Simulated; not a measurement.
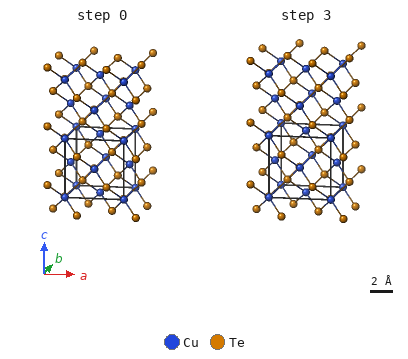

The structure of crystalline CuTe (built on the zinc blende_216 type) (coarse preliminary run) before (left) and after (right) a relaxation, at one scale.

Style: ball-and-stick. Shown: the conventional cell (4 times the calculation's cell), repeated 1 × 1 × 2 with one cell outlined, slightly off an axis. Lengths and directions refer to the drawn axes.

Case: zinc blende type (F-43m, No. 216).

The calculation used an electronic-structure code, DFT PBE, scalar-relativistic, plane waves, PAW. Set-up: plane-wave cutoff 420 eV; k-point mesh 6 × 6 × 6; occupations gaussian; smearing width 0.1 eV; no spin polarisation; cell and atoms relaxed; force threshold 0.04 eV/Å; at most 70 steps.

Q: What changed between the two?

A: No atom moves by more than 0.005 Å relative to the cell. Cell: a = b = c 5.599 → 5.885 Å (+5.1 %). Volume +16.1 %. Among the contacts that change: Cu–Te 2.424 → 2.548 Å. The space group stays F-43m (No. 216). Over 2 accepted moves (3 points after the start) the energy falls by 0.248 eV per cell of the calculation. All forces vanish by symmetry, so only the cell relaxes. Pressure: 12.54 GPa at the start and 0.39 GPa at the end. The SCF was repeated once at an unchanged geometry on a basis and grid sized afresh for the cell, which shifted the energy by 2.2 meV per cell of the calculation at most. Cost: 9.2 s on 1 thread of Arm Neoverse V1, on a shared host, peak memory 0.32 GiB.
